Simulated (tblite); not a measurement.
**Run report: C2H13NSi4, geometry relaxation**

C2H13NSi4, SMILES [SiH3]N[SiH]1[SiH2]CC[SiH2]1, computed with GFN2-xTB geometry optimisation, gas phase (tblite 0.8.0).

It belongs to a series of runs on one base structure; here: ring closed by a new C-C bond.

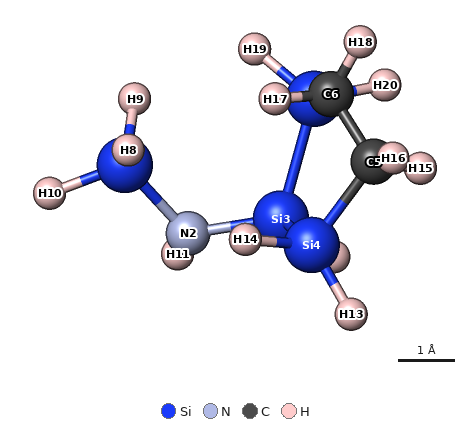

Fig. 1: The starting structure (ball-and-stick view, seen at a tilt; atoms are numbered from 1 in the order of the input).

**The input**
```
{"job": {"kind": "relax", "xc": "GFN2-xTB", "basis": "xTB"}, "charge": 0, "multiplicity": 1}
Si     2.714000    -0.348800     0.342500
N      2.038500     0.450500    -1.092500
Si     0.319400     0.359300    -1.290300
Si    -0.820300     1.785200     0.041400
C     -2.188800     0.573300     0.522300
C     -1.539300    -0.677400     1.016200
Si    -0.631800    -1.477700    -0.421400
H      2.142800     0.098100     1.617000
H      2.629000    -1.791700     0.135400
H      4.139400     0.004900     0.409300
H      2.580900     0.331200    -1.955600
H     -0.173200     0.538900    -2.656000
H     -1.320700     2.931400    -0.678000
H      0.000800     2.114300     1.210500
H     -2.720500     0.326300    -0.425700
H     -2.865800     1.011000     1.283000
H     -0.742700    -0.362200     1.738900
H     -2.272600    -1.382600     1.476600
H      0.358600    -2.454300     0.021000
H     -1.652800    -2.019100    -1.297600
```

The first line tells a small driver script what to run in tblite; the rest is the geometry in Å.

Run as:
```bash
OMP_NUM_THREADS=1 python <driver script> task.json out
```

**The program's output**
```
step      E/eV     max force
  0    -564.10382    1.382
  1    -564.23229    0.739
  2    -564.33544    0.790
  3    -564.43516    0.908
  4    -564.53211    0.589
  5    -564.57699    0.429
  6    -564.61449    0.430
  7    -564.66172    0.562
  8    -564.71262    0.604
  9    -564.75851    0.528
 10    -564.78711    0.383
 11    -564.80165    0.255
 12    -564.81276    0.302
 13    -564.82209    0.209
 14    -564.82816    0.157
 15    -564.83297    0.163
 16    -564.83769    0.191
 17    -564.84209    0.204
 18    -564.84593    0.159
 19    -564.84924    0.170
 20    -564.85299    0.154
 21    -564.85791    0.229
 22    -564.86344    0.276
 23    -564.86893    0.248
 24    -564.87426    0.182
 25    -564.87875    0.160
 26    -564.88197    0.133
 27    -564.88442    0.111
 28    -564.88650    0.104
 29    -564.88883    0.115
 30    -564.89135    0.130
 31    -564.89337    0.098
 32    -564.89469    0.076
 33    -564.89573    0.091
 34    -564.89675    0.114
 35    -564.89783    0.094
 36    -564.89892    0.067
 37    -564.89974    0.061
 38    -564.90040    0.057
 39    -564.90099    0.051
 40    -564.90155    0.047
 41    -564.90216    0.075
 42    -564.90280    0.078
 43    -564.90331    0.052
 44    -564.90363    0.044
 45    -564.90384    0.044
 46    -564.90404    0.034
 47    -564.90428    0.042
 48    -564.90454    0.045
 49    -564.90479    0.036
 50    -564.90498    0.038
 51    -564.90510    0.032
 52    -564.90518    0.022
 53    -564.90526    0.017
 54    -564.90533    0.019
 55    -564.90538    0.016
 56    -564.90542    0.012
 57    -564.90546    0.015
 58    -564.90552    0.017
 59    -564.90557    0.016
 60    -564.90562    0.013
 61    -564.90566    0.013
 62    -564.90569    0.015
 63    -564.90575    0.023
 64    -564.90582    0.024
 65    -564.90591    0.020
 66    -564.90598    0.020
 67    -564.90605    0.019
 68    -564.90611    0.022
 69    -564.90616    0.018
 70    -564.90620    0.017
 71    -564.90627    0.024
 72    -564.90635    0.028
 73    -564.90646    0.031
 74    -564.90657    0.028
 75    -564.90668    0.027
 76    -564.90680    0.031
 77    -564.90693    0.033
 78    -564.90707    0.028
 79    -564.90719    0.025
 80    -564.90731    0.035
 81    -564.90746    0.047
 82    -564.90764    0.048
 83    -564.90781    0.032
 84    -564.90791    0.038
 85    -564.90796    0.041
 86    -564.90804    0.028
 87    -564.90815    0.028
 88    -564.90830    0.036
 89    -564.90844    0.022
 90    -564.90855    0.018
 91    -564.90861    0.014
 92    -564.90866    0.016
 93    -564.90871    0.016
 94    -564.90876    0.014
 95    -564.90880    0.017
 96    -564.90884    0.019
 97    -564.90891    0.023
 98    -564.90900    0.031
 99    -564.90908    0.028
100    -564.90912    0.020
101    -564.90916    0.023
102    -564.90920    0.020
103    -564.90932    0.020
104    -564.90938    0.017
105    -564.90944    0.019
106    -564.90947    0.015
107    -564.90951    0.014
108    -564.90957    0.018
109    -564.90965    0.023
110    -564.90972    0.026
111    -564.90976    0.023
112    -564.90978    0.014
113    -564.90980    0.009
```

**Trajectory as extended XYZ (Å, eV, eV/Å), 5 of the 114 frames kept, from step=0 to step=113**
```
20
Properties=species:S:1:pos:R:3:forces:R:3 step=0 energy=-564.10382
Si    2.7140   -0.3488    0.3425    0.5880   0.4670  -0.6280
N     2.0385    0.4505   -1.0925    0.7170  -0.5180   0.1440
Si    0.3194    0.3593   -1.2903   -0.0090   0.3980  -0.6470
Si   -0.8203    1.7852    0.0414    0.5290   0.5460   0.1480
C    -2.1888    0.5733    0.5223   -0.7840   0.7530  -0.3930
C    -1.5393   -0.6774    1.0162    0.4810  -0.7290   1.0710
Si   -0.6318   -1.4777   -0.4214    0.1700  -0.9920  -0.2250
H     2.1428    0.0981    1.6170   -0.2260  -0.0140  -0.2690
H     2.6290   -1.7917    0.1354   -0.0010  -0.1100   0.1510
H     4.1394    0.0049    0.4093   -0.0800   0.0550  -0.1570
H     2.5809    0.3312   -1.9556   -0.2610   0.1370   0.7300
H    -0.1732    0.5389   -2.6560    0.3960   0.0540  -0.4280
H    -1.3207    2.9314   -0.6780   -0.2930   0.4590   0.0870
H     0.0008    2.1143    1.2105   -0.2440   0.2760   0.1690
H    -2.7205    0.3263   -0.4257   -0.2990   0.3650   0.7800
H    -2.8658    1.0110    1.2830    0.0340  -0.3420  -0.5810
H    -0.7427   -0.3622    1.7389   -0.8330  -0.6410   0.0560
H    -2.2726   -1.3826    1.4766    0.6190   0.6160   0.0180
H     0.3586   -2.4543    0.0210   -0.2750  -0.3560   0.1070
H    -1.6528   -2.0191   -1.2976   -0.2270  -0.4270  -0.1320
20
Properties=species:S:1:pos:R:3:forces:R:3 step=28 energy=-564.88650
Si    2.9047   -0.3506    0.2952   -0.0480  -0.0370   0.0850
N     2.0526    0.2124   -1.0971    0.0330   0.0160   0.0150
Si    0.3270    0.3013   -1.3578    0.0230   0.0010   0.0430
Si   -0.8045    1.8331   -0.0087   -0.0670  -0.0060  -0.0150
C    -2.1833    0.6428    0.5903    0.0080  -0.0280  -0.0120
C    -1.6167   -0.7304    0.9665    0.0010   0.0450   0.0210
Si   -0.7207   -1.5877   -0.4967   -0.0770   0.0400   0.0570
H     2.1680    0.1501    1.4594    0.0550   0.0000   0.0200
H     2.9184   -1.8224    0.3421    0.0500   0.0870  -0.0280
H     4.2615    0.1942    0.2176   -0.0410  -0.0280  -0.0040
H     2.6331    0.5301   -1.8529   -0.0090   0.0090  -0.0450
H     0.2737    0.5708   -2.8055   -0.0380  -0.0110  -0.0690
H    -1.4954    3.0022   -0.5761    0.0500   0.0210  -0.0230
H    -0.0989    2.3340    1.1814    0.0160   0.0340   0.0020
H    -2.9219    0.5153   -0.2054   -0.0250   0.0070  -0.0120
H    -2.7278    1.0662    1.4379    0.0470  -0.0180   0.0000
H    -0.8968   -0.5875    1.7757    0.0050  -0.0500   0.0800
H    -2.4090   -1.3638    1.3718   -0.0020   0.0100  -0.0300
H     0.0881   -2.6689    0.0795   -0.0030  -0.0680  -0.0380
H    -1.7573   -2.2307   -1.3200    0.0230  -0.0260  -0.0490
20
Properties=species:S:1:pos:R:3:forces:R:3 step=56 energy=-564.90542
Si    2.9423   -0.3085    0.3135    0.0040   0.0040  -0.0080
N     2.0605    0.2373   -1.0686    0.0020   0.0000  -0.0010
Si    0.3345    0.2712   -1.3383    0.0010  -0.0110   0.0030
Si   -0.7946    1.8250   -0.0208    0.0010   0.0000   0.0040
C    -2.1673    0.6506    0.6266   -0.0030   0.0080  -0.0060
C    -1.6573   -0.7564    0.9612   -0.0040   0.0100   0.0050
Si   -0.7543   -1.6066   -0.5027   -0.0010   0.0060   0.0030
H     2.2456    0.1688    1.5094   -0.0030   0.0080  -0.0070
H     3.0079   -1.7748    0.3387    0.0050  -0.0010   0.0020
H     4.2845    0.2617    0.1976   -0.0010   0.0030   0.0070
H     2.6259    0.5418   -1.8424   -0.0060  -0.0090   0.0020
H     0.2583    0.4873   -2.7986    0.0040   0.0050   0.0040
H    -1.4677    2.9730   -0.6506    0.0030  -0.0030   0.0040
H    -0.0831    2.3948    1.1361   -0.0010  -0.0060  -0.0030
H    -2.9471    0.5697   -0.1362   -0.0030  -0.0050   0.0070
H    -2.6529    1.0775    1.5074    0.0030  -0.0040  -0.0110
H    -0.9681   -0.6849    1.8076    0.0000  -0.0080   0.0000
H    -2.4935   -1.3696    1.3051    0.0060  -0.0030   0.0020
H    -0.0044   -2.7494    0.0396   -0.0080   0.0020  -0.0060
H    -1.7742   -2.1977   -1.3875    0.0020   0.0070   0.0020
20
Properties=species:S:1:pos:R:3:forces:R:3 step=85 energy=-564.90796
Si    2.9627   -0.2586    0.3253   -0.0050   0.0080  -0.0020
N     2.0690    0.2169   -1.0747   -0.0250  -0.0150   0.0290
Si    0.3405    0.2549   -1.3300   -0.0040   0.0290  -0.0180
Si   -0.7760    1.8103   -0.0021    0.0060  -0.0020   0.0010
C    -2.1641    0.6470    0.6325   -0.0010  -0.0120  -0.0080
C    -1.6616   -0.7639    0.9609   -0.0020  -0.0090   0.0070
Si   -0.7890   -1.6093   -0.5236   -0.0030  -0.0090   0.0140
H     2.2200    0.2236    1.4887   -0.0100   0.0070   0.0060
H     3.1040   -1.7189    0.4030    0.0020   0.0080  -0.0080
H     4.2763    0.3742    0.2079    0.0120  -0.0050   0.0090
H     2.6279    0.3780   -1.8941    0.0150   0.0030  -0.0320
H     0.2583    0.4875   -2.7883    0.0070  -0.0010   0.0120
H    -1.4349    2.9694   -0.6266    0.0070  -0.0030   0.0050
H    -0.0690    2.3597    1.1666    0.0070   0.0040  -0.0030
H    -2.9405    0.5707   -0.1344   -0.0040   0.0110   0.0110
H    -2.6508    1.0748    1.5122    0.0070  -0.0130  -0.0130
H    -0.9632   -0.7007    1.8008    0.0030  -0.0080  -0.0150
H    -2.4954   -1.3770    1.3106   -0.0130   0.0180   0.0030
H    -0.0865   -2.7962   -0.0148    0.0070  -0.0010  -0.0010
H    -1.8328   -2.1319   -1.4229   -0.0050  -0.0090   0.0010
20
Properties=species:S:1:pos:R:3:forces:R:3 step=113 energy=-564.90980
Si    2.9552   -0.2054    0.3369   -0.0030   0.0030   0.0080
N     2.0636    0.1935   -1.0879   -0.0060  -0.0040   0.0020
Si    0.3344    0.2438   -1.3410   -0.0010  -0.0020  -0.0050
Si   -0.7448    1.7975    0.0136    0.0010   0.0000   0.0010
C    -2.1466    0.6490    0.6447   -0.0010   0.0020  -0.0010
C    -1.6727   -0.7775    0.9473   -0.0010  -0.0020   0.0020
Si   -0.8162   -1.6187   -0.5489    0.0000  -0.0070   0.0010
H     2.1676    0.2792    1.4689   -0.0030   0.0040  -0.0020
H     3.1568   -1.6554    0.4576    0.0010  -0.0060  -0.0030
H     4.2484    0.4714    0.2314    0.0020   0.0010  -0.0010
H     2.6185    0.2393   -1.9256    0.0050   0.0020  -0.0050
H     0.2578    0.4921   -2.7962   -0.0020  -0.0040   0.0010
H    -1.3883    2.9728   -0.5956    0.0010  -0.0010   0.0050
H    -0.0195    2.3235    1.1812    0.0040   0.0060   0.0000
H    -2.9341    0.6025   -0.1129   -0.0010   0.0030   0.0010
H    -2.6142    1.0713    1.5368   -0.0010   0.0000  -0.0010
H    -0.9704   -0.7447    1.7851   -0.0010   0.0040   0.0010
H    -2.5212   -1.3740    1.2898    0.0000  -0.0050   0.0020
H    -0.1086   -2.8087   -0.0518    0.0000   0.0040   0.0000
H    -1.8706   -2.1409   -1.4363    0.0050   0.0030  -0.0060
```

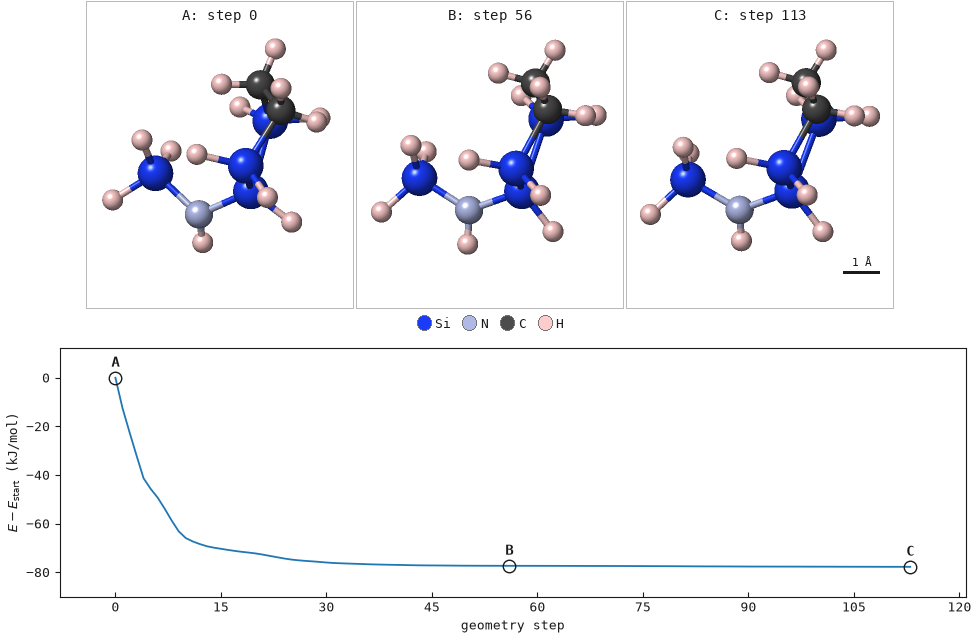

Fig. 2: Frames of the relaxation (ball-and-stick view, seen at a tilt) above the curves, on which the letters mark them (steps are counted from 0).

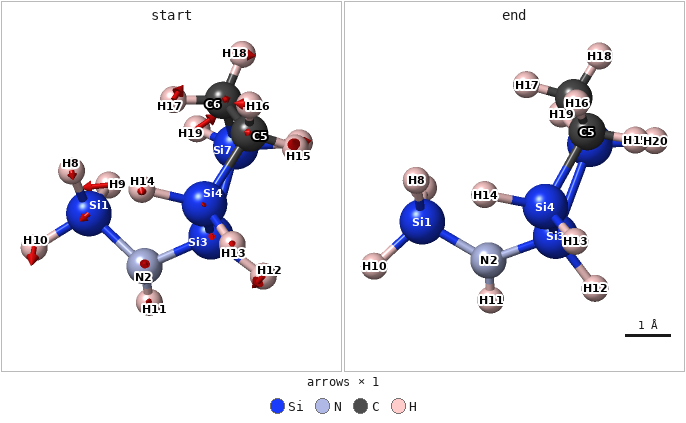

Fig. 3: Before (left) and after (right) the relaxation, at one scale (ball-and-stick view, seen at a tilt). The red arrows give the displacements, at true length. H9 moves most after the best rigid fit: 0.63 Å. By element the largest moves are H 0.63 Å, Si 0.28 Å, N 0.26 Å, C 0.18 Å. Among the contacts that change: Si3–Si7 2.244 → 2.328 Å, Si3–Si4 2.260 → 2.327 Å, Si1–N2 1.776 → 1.727 Å, C5–C6 1.493 → 1.533 Å. Among the angles that change: N2–Si3–H12 115.7° → 101.5°, Si1–N2–Si3 116.5° → 129.5°, H13–Si4–H14 114.4° → 105.0°. Over 113 geometry steps the energy falls by 77.8 kJ/mol. Largest force component: 1.1 eV/Å at the start, 0.008 eV/Å at the end. (Atoms are counted from 1 in the order of the input.)

**Results in brief**

```tsv
quantity	value
outcome	converged
total energy	−564.9098 eV
hardware	1 CPU thread, shared host
wall time	4 s
peak memory	0.18 GiB
```

Hardware used: one thread of Intel Xeon at 2.5 GHz. The machine was shared with other jobs.
